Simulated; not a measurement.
# AlGa5Sb6 (zincblende [001] superlattice): converging the G0W0 gap

Wanted: a G0W0 gap for AlGa5Sb6 (zincblende [001] superlattice) that is converged in bands and cutoff, or an estimate of the limit.

Program: an electronic-structure code. Level of theory: G0W0 on LDA, plane waves, PAW; PAW set soft_1. Results are calculated unless marked as measured.

## (1) The starting structure

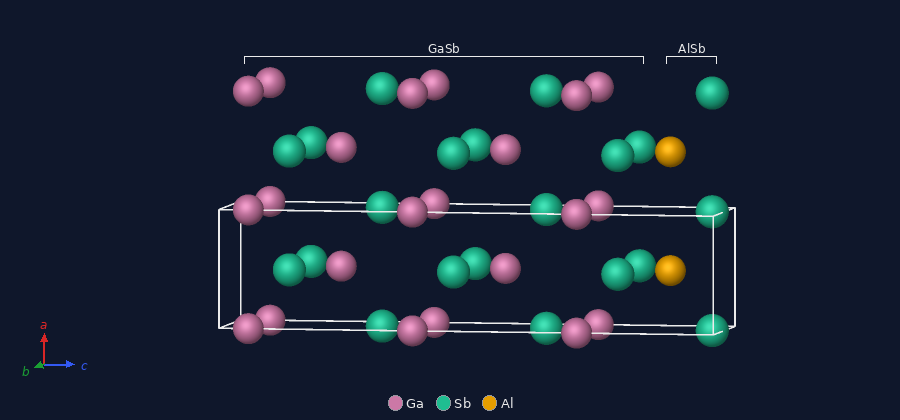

The cell as given, from the side, with the c axis across the page (gallium pink, antimony teal, aluminium orange). 2×1×1 cells are drawn. Some periodic images of atoms are drawn too.

The cell holds 12 atoms: 5 Ga, 6 Sb and 1 Al. Its edges and angles: a = 4.291 Å, b = 4.291 Å, c = 18.115 Å, α = 90.0°, β = 90.0°, γ = 90.0°. It derives from GaSb. Regions: GaSb, 10 atoms (5 Ga and 5 Sb); AlSb, 2 atoms (1 Al and 1 Sb). The structure's axis is c.

As a file:

```cif
data_structure
_symmetry_space_group_name_H-M 'P 1'
_symmetry_Int_Tables_number 1
_cell_length_a 4.2908
_cell_length_b 4.2910
_cell_length_c 18.1154
_cell_angle_alpha 90.000
_cell_angle_beta 90.000
_cell_angle_gamma 90.000
_cell_volume 333.54
loop_
_atom_site_label
_atom_site_type_symbol
_atom_site_fract_x
_atom_site_fract_y
_atom_site_fract_z
_atom_site_occupancy
Ga1 Ga 0.00000 0.00000 0.04278 1
Sb2 Sb 0.50000 0.00000 0.12579 1
Ga3 Ga 0.50000 0.50000 0.20880 1
Sb4 Sb 0.00000 0.50000 0.29186 1
Ga5 Ga 0.00000 0.00000 0.37491 1
Sb6 Sb 0.50000 0.00000 0.45796 1
Ga7 Ga 0.50000 0.50000 0.54102 1
Sb8 Sb 0.00000 0.50000 0.62403 1
Ga9 Ga 0.00000 0.00000 0.70703 1
Sb10 Sb 0.50000 0.00000 0.79035 1
Al11 Al 0.50000 0.50000 0.87490 1
Sb12 Sb 0.00000 0.50000 0.95947 1
```

The structure was relaxed with LDA. The runs that relaxed it are not among those shown. Spin-orbit coupling is left out unless a step names it.

## (2) 351 empty bands, screening to 60 eV

G0W0 replaces the xc potential by the self-energy, built once from these orbitals. Only a window of levels is corrected, while the sums run over the empty bands that the input names. This step takes PAW set soft_1 files.

File input.yaml:

```yaml
crystal:
  lattice:
    - [4.290833383, 0.0, 0.0]
    - [0.0, 4.2910209117, 0.0]
    - [0.0, 0.0, 18.1153726145]
  atoms:
    - { symbol: Ga, position: [0.0, 0.0, 0.0427845421] }
    - { symbol: Sb, position: [0.5, 0.0, 0.1257917858] }
    - { symbol: Ga, position: [0.5, 0.5, 0.2087983461] }
    - { symbol: Sb, position: [0.0, 0.5, 0.2918598462] }
    - { symbol: Ga, position: [0.0, 0.0, 0.3749094363] }
    - { symbol: Sb, position: [0.5, 0.0, 0.4579637577] }
    - { symbol: Ga, position: [0.5, 0.5, 0.5410207173] }
    - { symbol: Sb, position: [0.0, 0.5, 0.6240313952] }
    - { symbol: Ga, position: [0.0, 0.0, 0.7070315066] }
    - { symbol: Sb, position: [0.5, 0.0, 0.7903505144] }
    - { symbol: Al, position: [0.5, 0.5, 0.8749023139] }
    - { symbol: Sb, position: [0.0, 0.5, 0.9594659207] }
kpoints:
  mp_grid: { grid: [4, 4, 2] }
hamiltonian:
  xc: lda
  pseudopotentials: { kind: paw, paw: { folder: soft_1 }, xc_functional: pbe }
scf:
  occupations: { method: fixed }
gw:
  n_empty_bands: 351
  ecut_chi: 60
  qp_bands: [v4, c4]
  qp_kpoints: band_edges
  screening: { model: contour_deformation }
```

The run is started by

```console
$ dft run input.yaml --threads 3 --pin off --max-ram 92160MiB --backend cuda --events-out ev --progress --plain --runs-dir out --devices 1 --max-vram 13GiB
```

Numbers of over 12 decimals in the logs are rounded to 6 here.

Log:

```text
Warning: 4 symmetry operations that the atoms keep within the bar at which the run's group was sought (crystal.symmetry.tolerance 1.0e-5, or twice it) were not taken beside the 4 unitary ones that the detection took (of a slab, those that keep its plane). If the more symmetric cell is meant, write the vectors of crystal.lattice to more decimals, or, with the positions in fractional coordinates, give it by lengths and [...]
GPUs: using 1 of 1 available (devices: 1).
Engine: dft, x86_64-unknown-linux-gnu
Pseudopotentials: kind: paw
Pseudopotential: Ga, paw, valence charge 13, recommended cutoff 420 eV (normal), soft_1/Ga.paw
Pseudopotential: Sb, paw, valence charge 15, recommended cutoff 420 eV (normal), soft_1/Sb.paw
Pseudopotential: Al, paw, valence charge 3, recommended cutoff 420 eV (normal), soft_1/Al.paw
Functional definition: SPW92
  exchange = slater_x
  correlation = pw_c
device memory: the entry about to start is reckoned to put 4.9 GiB on a device that reports 45.1 GiB free (of which the cap on the GPU budget leaves the run 13.0 GiB)
GPU FFT provider: cuFFT
GPU libraries: cuBLAS 13.8.2, cuFFT 12.4.0, cuSOLVER 12.3.4
Crystal: 12 atoms, lattice volume = 333.541 Å³
Basis set: ecut = 420 eV, 6493 PW (Γ)
Bands: 95, of which v1, the nominal top of the filled ones, is band 79 counted from 1 (78 counted from 0)
Symmetry: 4 space group operations
Space group: Pmm2 (ITA 25), of the structure as read, at distance tolerance 6.9e-5 Å
k-points: 18 of 32
Non-local potential: Ga, projectors of the file, l = 0: 2, l = 1: 2, l = 2: 3, l = 3: 1
Non-local potential: Sb, projectors of the file, l = 0: 2, l = 1: 2, l = 2: 2, l = 3: 1
Non-local potential: Al, projectors of the file, l = 0: 2, l = 1: 2, l = 2: 1
PAW form: soft (Blöchl's): semilocal exchange-correlation on the pseudo side does not see the compensation charge
PAW frozen core: Ga, regenerated for the run's functional, and the local potential with it (the file was generated under x = pbe(κ = 0.804, μ = 0.219515), c = pbe(β = 0.066725))
PAW frozen core: Sb, regenerated for the run's functional, and the local potential with it (the file was generated under x = pbe(κ = 0.804, μ = 0.219515), c = pbe(β = 0.066725))
PAW frozen core: Al, regenerated for the run's functional, and the local potential with it (the file was generated under x = pbe(κ = 0.804, μ = 0.219515), c = pbe(β = 0.066725))
PAW one-centre angular grid: Ga, 590 points (default); XC on 64 Gauss nodes
PAW one-centre angular grid: Sb, 590 points (default); XC on 64 Gauss nodes
PAW one-centre angular grid: Al, 110 points (default); XC on 64 Gauss nodes
Initial density: superposition of atomic densities (chi_scale 0.1, normalization cell, long waves kept (reshape's long-wave potential 0.02 eV rms))
Initial wavefunctions: pseudopotential atomic-orbital guess
GPU buffer pool allocated for 112500 grid points (all kernels)
GPU transforms: local potential and band sums: pruned to the plane-wave sphere, on 30×30×125
Functional: x = slater, c = lda
SCF iter   1: F=—  HF=-57065.100083 eV  |F-HF|=—  |Δ(HF+E_count)|=         —  Δρ=3.22e-2  dr2=2.85e0  ethr=3.10e-3  ⟨swp⟩=4.8  Hψ=5309  notcnv=0  defer=204
preconditioner: auto → Resta (q_TF=auto, 2.409 Å⁻¹)  ε∞=3.2  [insulator: Δε(μ)=0.215 eV  Ē_g=13.524 eV  n_scr=84 (ndim 8)  ℏωp=20.1 eV  f_vac=0.001  ε∞_Penn≈3.2]
SCF iter   2: F=—  HF=-57064.547090 eV  |F-HF|=—  |Δ(HF+E_count)|=   5.53e-1  Δρ=1.82e-2  dr2=9.72e-1  ethr=1.81e-3  ⟨swp⟩=2.0  Hψ=2025  notcnv=0  defer=241
SCF iter   3: F=—  HF=-57064.280846 eV  |F-HF|=—  |Δ(HF+E_count)|=   2.66e-1  Δρ=1.84e-3  dr2=1.78e-2  ethr=6.15e-4  ⟨swp⟩=2.1  Hψ=2020  notcnv=0  defer=244
SCF iter   4: F=—  HF=-57064.280691 eV  |F-HF|=—  |Δ(HF+E_count)|=   1.55e-4  Δρ=1.52e-3  dr2=7.32e-3  ethr=1.12e-5  ⟨swp⟩=3.0  Hψ=3193  notcnv=0  defer=252
SCF iter   5: F=—  HF=-57064.279416 eV  |F-HF|=—  |Δ(HF+E_count)|=   1.27e-3  Δρ=4.40e-4  dr2=2.01e-3  ethr=4.63e-6  ⟨swp⟩=2.2  Hψ=2466  notcnv=0  defer=251
SCF iter   6: F=—  HF=-57064.279659 eV  |F-HF|=—  |Δ(HF+E_count)|=   2.43e-4  Δρ=2.43e-4  dr2=1.14e-3  ethr=1.27e-6  ⟨swp⟩=1.9  Hψ=1790  notcnv=0  defer=247
SCF iter   7: F=—  HF=-57064.279496 eV  |F-HF|=—  |Δ(HF+E_count)|=   1.63e-4  Δρ=8.03e-5  dr2=3.01e-5  ethr=7.20e-7  ⟨swp⟩=2.0  Hψ=2427  notcnv=0  defer=187
SCF iter   8: F=—  HF=-57064.279506 eV  |F-HF|=—  |Δ(HF+E_count)|=   1.04e-5  Δρ=2.47e-5  dr2=1.81e-6  ethr=1.90e-8  ⟨swp⟩=2.0  Hψ=2530  notcnv=0  defer=167
SCF iter   9: F=—  HF=-57064.279507 eV  |F-HF|=—  |Δ(HF+E_count)|=   9.74e-7  Δρ=7.43e-6  dr2=3.32e-7  ethr=1.15e-9  ⟨swp⟩=2.0  Hψ=2425  notcnv=0  defer=167
SCF iter  10: F=-57064.279507 eV  HF=-57064.279507 eV  |F-HF|=1.45e-7  |Δ(HF+E_count)|=   3.04e-8  Δρ=4.32e-6  dr2=7.31e-8  ethr=6.33e-11  ⟨swp⟩=12.4  Hψ=7620  notcnv=0
SCF 1 converged in 10 iterations: F = -57064.279507 eV  dr2 = 7.31e-8
  greatest PAW one-centre occupation: 0.996 electrons in one spin orbital (limit 2), on the Sb atom at site 3 (counted from 0), in its partial waves of l = 2
device memory: the entry about to start is reckoned to put 5.8 GiB (of the 6.0 GiB reckoned in all, the device holds 0.2 GiB already) on a device that reports 45.1 GiB free (of which the cap on the GPU budget leaves the run 12.8 GiB)
NSCF: frozen V_eff on 18 k-points
[...]
E_core_change = 12.050989  (= ΣΔE_core)
  E_smearing   = -0.000000  (= −TS)
  E_closure    = -0.000000  (closes the sum)
  Σ components = -57064.279507   (vs F -57064.279507, Δ=0.00e0)
--- Band table (eV; the first three rows and the last of 18) ---
  k-point 0: bands = [... 75 lower, 6.6643, 7.6694, 7.6698, 7.6776, 7.9250, 8.4989, 8.5069, 8.6873, ... 12 higher]
  k-point 1: bands = [... 75 lower, 7.2574, 7.2579, 7.3601, 7.3605, 8.4033, 8.4875, 8.7861, 8.8945, ... 12 higher]
  k-point 2: bands = [... 75 lower, 6.7416, 6.8089, 6.8394, 7.3703, 8.5879, 8.7734, 9.0146, 9.2977, ... 12 higher]
  k-point 17: bands = [... 75 lower, 4.8741, 4.8742, 4.8998, 4.9000, 8.9171, 9.0777, 9.0898, 9.1749, ... 12 higher]
--- G₀W₀: contour deformation, 8 samples at zero and on the imaginary axis and 1 off it, 32 q-points, 351 empty bands' worth ---
  eigenvalues of the whole cell's RPA ε∞ on this k-mesh (on a slab, of 1 + 4πα/V) = 254.6381, 255.6520, 262.5975; static W/v taken at q = 0 is 0.003936
  bands read: the sum over 430 bands ends inside a degenerate multiplet in 1 slot, whose members it reads at an even weight; the widest, k=17: bands 430 to 431 (counted from 1) at 1/2 each
  gw.qp_kpoints: band_edges: 13 of 18 stored k-points solved, in 2 passes; an edge of the gap read off the rows below is read off those points alone
    valence top: of the k-points left out ik 9 came nearest to being solved in a further pass, in band 79 (counted from 1, as in the quasiparticle table): it holds the edge there only if its correction is more favourable than any solved in that band by at least 1.219 eV; those differ by 0.219 eV
    conduction bottom: of the k-points left out ik 15 came nearest to being solved in a further pass, in band 80 (counted from 1, as in the quasiparticle table): it holds the edge there only if its correction is more favourable than any solved in that band by at least 0.864 eV; those differ by 0.717 eV
  `?` marks the rows in doubt; gw_qp.tsv's column doubts and the gw_qp event give each row's grounds
    ik  band        ε_KS         Σx   Σc(E_QP)       V_xc       Z   E_QP_lin       E_QP  E_QP is
     0    76      6.6643   -14.8542     1.3231   -13.5694  0.7426     6.7025     6.7026  root
     0    77      7.6694   -15.4688     0.9769   -14.6116  0.7571     7.7885     7.7890  root
     0    78      7.6698   -15.4690     0.9769   -14.6118  0.7571     7.7889     7.7894  root
     0    79      7.6776   -14.8269     0.4848   -14.5078  0.7609     7.8425     7.8433  root
     0    80      7.9250   -12.0288    -3.0715   -16.1708  0.7648     8.9349     8.9955  root
     0    81      8.4989    -7.2836    -3.5202   -11.1620  0.7604     8.8647     8.8571  root
     0    82      8.5069    -7.6486    -3.5264   -11.5537  0.7611     8.8943     8.8855  root
     0    83      8.6873    -7.5511    -3.5469   -11.4875  0.7600     9.0863     9.0767  root
     1    76      7.2574   -15.0087     1.0951   -13.9981  0.7515     7.3416     7.3420  root
     1    77      7.2579   -15.0089     1.0950   -13.9984  0.7515     7.3421     7.3425  root
     1    78      7.3601   -15.1911     1.0351   -14.2542  0.7530     7.4579     7.4583  root
     1    79      7.3605   -15.1913     1.0352   -14.2544  0.7530     7.4584     7.4588  root
     1    80      8.4033    -7.3036    -3.5047   -11.1621  0.7619     8.7643     8.7571  root
     1    81      8.4875    -7.5532    -3.4686   -11.3835  0.7616     8.8569     8.8492  root
     1    82      8.7861    -7.7958    -3.5279   -11.7565  0.7574     9.2320     9.2190  root
     1    83      8.8945    -8.2808    -3.4701   -12.1934  0.7573     9.3509     9.3370  root
     2    76      6.7416   -15.0528     1.3348   -13.7675  0.7447     6.7910     6.7911  root
     2    77      6.8089   -14.5707     0.8669   -13.8212  0.7522     6.9258     6.9263  root
     2    78      6.8394   -14.6048     0.8616   -13.8580  0.7522     6.9537     6.9542  root
     2    79      7.3703   -15.4057     1.1193   -14.3875  0.7532     7.4709     7.4714  root
     2    80      8.5879    -9.8708    -3.2739   -13.7657  0.7612     9.2537     9.2089  root ?
     2    81      8.7734    -9.5760    -3.3947   -13.5681  0.7603     9.4090     9.3708  root
     2    82      9.0146    -7.4761    -3.6805   -11.5610  0.7589     9.4299     9.4190  root
     2    83      9.2977    -8.3040    -3.7241   -12.5252  0.7533     9.8154     9.7948  root
     3    76      6.7394   -14.4315     0.9275   -13.5983  0.7504     6.8333     6.8337  root
[...]
3    80      8.7553    -9.9598    -3.3847   -13.9896  0.7593     9.4544     9.4003  root ?
     3    81      8.8522    -9.4827    -3.4669   -13.5605  0.7589     9.5055     9.4632  root ?
[...]
4    81      8.7189    -9.8602    -3.3894   -13.8564  0.7585     9.3670     9.3257  root ?
[...]
5    80      8.0387    -9.7227    -3.2529   -13.5976  0.7647     8.7052     8.6606  root ?
[...]
6    80      8.5877    -9.8709    -3.2736   -13.7655  0.7612     9.2533     9.2086  root ?
[...]
7    80      8.7548    -9.9597    -3.3845   -13.9892  0.7594     9.4539     9.3998  root ?
     7    81      8.8518    -9.4823    -3.4667   -13.5599  0.7589     9.5050     9.4627  root ?
[...]
8    83     10.0613    -9.5059    -3.8512   -13.9881  0.7463    10.7429    10.6924  root ?
[...]
12    81      8.7184    -9.8602    -3.3892   -13.8562  0.7585     9.3665     9.3252  root ?
[...]
13    80      8.0382    -9.7228    -3.2528   -13.5975  0.7647     8.7048     8.6602  root ?
[...]
17    76      4.8742   -14.2526     1.8953   -12.3269  0.7160     4.8438     4.8438  root
    17    77      4.8742   -14.2526     1.8953   -12.3269  0.7160     4.8438     4.8438  root
    17    78      4.8998   -14.1814     1.9024   -12.2254  0.7156     4.8461     4.8463  root
    17    79      4.9000   -14.1811     1.9024   -12.2250  0.7156     4.8462     4.8464  root
    17    80      8.9171    -7.7297    -3.4789   -11.6162  0.7589     9.3359     9.3247  root
    17    81      9.0777    -7.9995    -3.5171   -11.9224  0.7602     9.4945     9.4834  root
    17    82      9.0898    -7.9691    -3.5221   -11.8946  0.7599     9.5038     9.4932  root
    17    83      9.1749    -6.4641    -3.6521   -10.4006  0.7619     9.4636     9.4592  root
[key lines of the parts left out:]
SCF converged after 10 iterations
Free energy (F): -57064.279507 eV
Fermi energy:    7.677638 eV
```

Wall time 83 s (1 × NVIDIA H100 80GB HBM3 (shared by 6 runs) with 3 threads of AMD EPYC 7R13 (Zen 3), shared host); peak memory 2.6 GiB.

Numbers from this step:

| Quantity | Value |
| --- | --- |
| bands summed | 430 |
| RPA ε∞ on this mesh (eigenvalues) | 254.6, 255.7, 262.6 |
| plane waves in the screening matrix | 347 |
| q-points in the mesh | 32 |
| G0W0 gap on the mesh | 0.8169 eV |
| k of the valence top | 0, 0, 0 |
| k of the conduction bottom | -0.5, 0, -0.5 |
| starting gap on the mesh | 0.2474 eV |
| Z at the valence top | 0.7609 |
| Z at the conduction bottom | 0.7647 |
| least direct G0W0 gap on the computed points | 1.014 eV |

The gap on the mesh goes from 0.25 eV to 0.82 eV, a correction of +0.57 eV, though a band edge has moved to another state. The program marks an edge row as in doubt.

## (3) 1391 empty bands, screening to 150 eV

Another rung: the empty bands reach about as high as the screening cutoff, so the two stay in balance.

input.yaml, as its differences from that of step 2:

```diff
@@ -26,4 +26,4 @@
 gw:
-  n_empty_bands: 351
-  ecut_chi: 60
+  n_empty_bands: 1391
+  ecut_chi: 150.0
   qp_bands: [v4, c4]
```

Log:

```text
[...]
GPUs: using 1 of 1 available (devices: 1).
[...]
GPU FFT provider: cuFFT
GPU libraries: cuBLAS 13.8.2, cuFFT 12.4.0, cuSOLVER 12.3.4
Crystal: 12 atoms, lattice volume = 333.541 Å³
Basis set: ecut = 420 eV, 6493 PW (Γ)
Bands: 95, of which v1, the nominal top of the filled ones, is band 79 counted from 1 (78 counted from 0)
Symmetry: 4 space group operations
[...]
k-points: 18 of 32
[...]
GPU buffer pool allocated for 112500 grid points (all kernels)
[...]
SCF iter   1: F=—  HF=-57065.100083 eV  |F-HF|=—  |Δ(HF+E_count)|=         —  Δρ=3.22e-2  dr2=2.85e0  ethr=3.10e-3  ⟨swp⟩=4.8  Hψ=5309  notcnv=0  defer=204
[...]
SCF iter  10: F=-57064.279507 eV  HF=-57064.279507 eV  |F-HF|=1.45e-7  |Δ(HF+E_count)|=   3.04e-8  Δρ=4.32e-6  dr2=7.31e-8  ethr=6.33e-11  ⟨swp⟩=12.4  Hψ=7620  notcnv=0
SCF 1 converged in 10 iterations: F = -57064.279507 eV  dr2 = 7.31e-8
[...]
NSCF: frozen V_eff on 18 k-points
[...]
G₀W₀ screening: q 1/18
[... further progress lines ...]
SCF converged after 10 iterations
Free energy (F): -57064.279507 eV
[...]
Internal energy: -57064.279507 eV  (E = F + TS)
E sigma→0 (E₀):  -57064.279507 eV
Fermi energy:    7.677638 eV
[...]
--- Band table (eV; the first three rows and the last of 18) ---
  k-point 0: bands = [... 75 lower, 6.6643, 7.6694, 7.6698, 7.6776, 7.9250, 8.4989, 8.5069, 8.6873, ... 12 higher]
  k-point 1: bands = [... 75 lower, 7.2574, 7.2579, 7.3601, 7.3605, 8.4033, 8.4875, 8.7861, 8.8945, ... 12 higher]
  k-point 2: bands = [... 75 lower, 6.7416, 6.8089, 6.8394, 7.3703, 8.5879, 8.7734, 9.0146, 9.2977, ... 12 higher]
  k-point 17: bands = [... 75 lower, 4.8741, 4.8742, 4.8998, 4.9000, 8.9171, 9.0777, 9.0898, 9.1749, ... 12 higher]
[...]
0    76      6.6643   -14.8542     0.9935   -13.5694  0.7413     6.3683     6.3731  root
     0    77      7.6694   -15.4688     0.5908   -14.6116  0.7550     7.3996     7.4029  root
     0    78      7.6698   -15.4690     0.5908   -14.6118  0.7550     7.4000     7.4034  root
     0    79      7.6776   -14.8269     0.0971   -14.5078  0.7589     7.4535     7.4556  root
     0    80      7.9250   -12.0288    -3.6670   -16.1708  0.7632     8.4150     8.3999  root
     0    81      8.4989    -7.2836    -3.7487   -11.1620  0.7597     8.6293     8.6286  root
     0    82      8.5069    -7.6486    -3.7636   -11.5537  0.7604     8.6492     8.6483  root
     0    83      8.6873    -7.5511    -3.7831   -11.4875  0.7591     8.8416     8.8405  root
[...]
17    80      8.9171    -7.7297    -3.7398   -11.6162  0.7581     9.0648     9.0638  root
    17    81      9.0777    -7.9995    -3.7751   -11.9224  0.7593     9.2264     9.2254  root
    17    82      9.0898    -7.9691    -3.7787   -11.8946  0.7591     9.2375     9.2365  root
    17    83      9.1749    -6.4641    -3.8548   -10.4006  0.7614     9.2569     9.2566  root
```

Wall time 8.3 min (1 × NVIDIA H100 80GB HBM3 (shared by 6 runs) with 3 threads); peak memory 9.8 GiB; 14 min of CPU time.

This step gave:

```yaml
bands_summed: 1470
rpa_eps_infinity_on_this_mesh_eigenvalues: 255.0, 256.0, 262.9
plane_waves_in_the_screening_matrix: 1393
q_points_in_the_mesh: 32
g0w0_gap_on_the_mesh: 0.8707 eV
k_of_the_valence_top: 0, 0, 0
k_of_the_conduction_bottom: -0.5, 0, -0.5
starting_gap_on_the_mesh: 0.2474 eV
z_at_the_valence_top: 0.7589
z_at_the_conduction_bottom: 0.7636
least_direct_g0w0_gap_on_the_computed_points: 0.9443 eV
```

Against the run with 4×4×2 mesh, 351 empty bands, screening to 60 eV, PAW set soft_1 files, the gap moves by +0.05 eV.

## (4) Convergence and cost

Times are wall times on 1 × NVIDIA H100 80GB HBM3 (shared by 6 runs) with 3 threads of AMD EPYC 7R13 (Zen 3), shared host, good to a factor of about two.

```csv
mesh,files,frequency,bands summed,cutoff (eV),start (eV),G0W0 (eV),time,host memory (GiB)
4×4×2,PAW set soft_1,contour deformation,430,60,0.247,0.817,83 s,2.6
4×4×2,PAW set soft_1,contour deformation,1470,150,0.247,0.871,8.3 min,9.8
```

How the two edges are built up, in eV (the quasiparticle level is the starting level plus Σx plus Σc less Vxc):

```csv
run,edge,start,Σx,Σc,Vxc,Z,QP
430 bands,valence top,7.68,-14.83,0.48,-14.51,0.76,7.84
430 bands,conduction bottom,8.04,-9.72,-3.25,-13.60,0.76,8.66
1470 bands,valence top,7.68,-14.83,0.10,-14.51,0.76,7.46
1470 bands,conduction bottom,8.04,-9.72,-3.59,-13.60,0.76,8.33
```

 Where G0W0 reorders the edges (430 bands and 1470 bands), the two states listed lie further apart at the start than the starting gap.

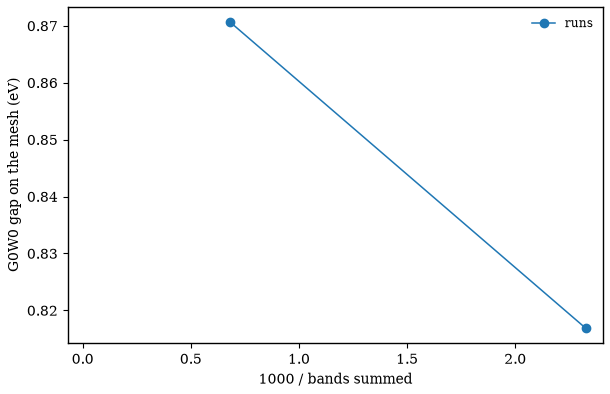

The gap against one over the number of bands.

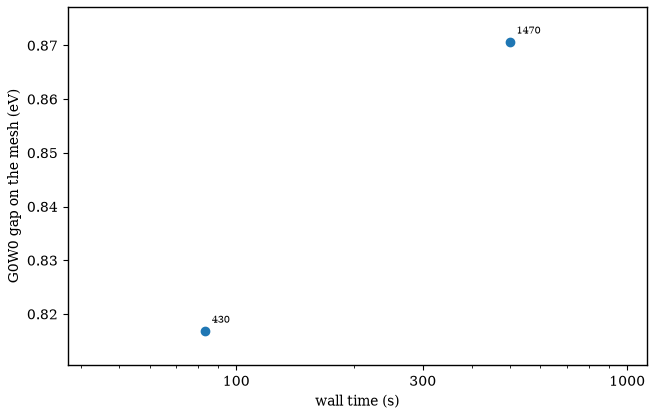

Result against wall time.

## (5) Outcome

| Item | Value |
| --- | --- |
| 430 bands, 60 eV | 0.817 eV |
| 1470 bands, 150 eV | 0.871 eV |
| mesh and start | 4×4×2, LDA |

**Reading.** From 430 to 1470 bands the gap moves by +0.05 eV while the time grows 6.0-fold. Σc changes by −0.39 eV at the valence top and −0.33 eV at the conduction bottom, so the levels themselves move more than the gap between them. The 4×4×2 mesh is coarse for this cell (its supercell is 17 Å along the shortest edge). The RPA ε∞ on it, from the LDA start, is 254.98, 255.99 and 262.88; such meshes misread the long-range screening, most where the gap is narrow. On this mesh the RPA ε∞ passes 90, more than nearly any semiconductor shows; a coarse mesh does this where one point with a narrow direct gap carries much weight. The screening is then too strong, and the G0W0 gap should not be taken as the material's. The many-body steps are scalar-relativistic: spin-orbit coupling is not in them.

[Paths, hosts, dates, memory and timing lines, banners, echoed tables and standing remarks are left out of the program output.]

[Logs are printed without paths, hosts, clocks, repeated set-up lines and the standing remarks that a program may print on its own settings, such as how far it seeks lower states.]

[Runs of the session that timed out or met a known fault of the program may be left out.]

[Cells called generated may have been cut or substituted from an entry of the Crystallography Open Database or the Materials Project.]

[Hosts, paths, dates, database ids (printed as entryN), source tags and the programs' standing remarks are cut or masked in the printed files.]
